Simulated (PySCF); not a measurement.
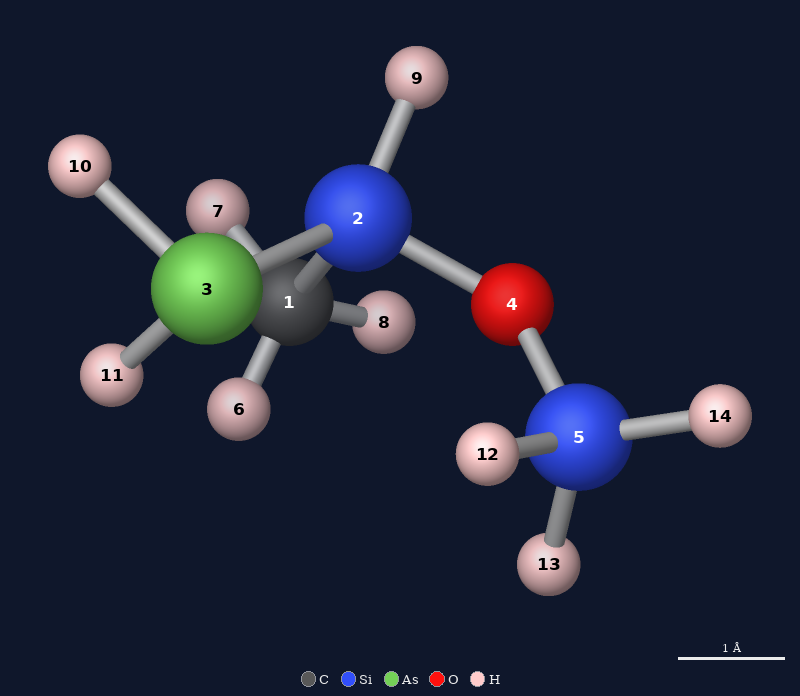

The view is orthographic, and the bar gives the scale. Geometry: a distorted geometry made from a computed GFN2-xTB structure, not a minimum.

Reconstruct the coordinates (Å) as seen: x to the right, y up, z towards the viewer, origin at the mean of the atomic positions.

```xyz
14
CH9AsOSi2
C   -0.74   0.22  -1.63
Si  -0.09   1.01  -0.02
As  -1.52   0.34   1.61
O    1.37   0.19  -0.03
Si   2.00  -1.06   0.87
H   -1.22  -0.80  -1.49
H   -1.42   1.08  -2.18
H    0.15   0.02  -2.38
H    0.46   2.34  -0.47
H   -2.72   1.50   1.45
H   -2.42  -0.48   0.58
H    1.13  -1.22   2.13
H    1.71  -2.27  -0.06
H    3.33  -0.86   1.60
```

Run time: the PBE0/pcSseg-1 NMR shielding run behind this (14 atoms in its input) took 25 s (wall time) on one thread (processor not recorded).
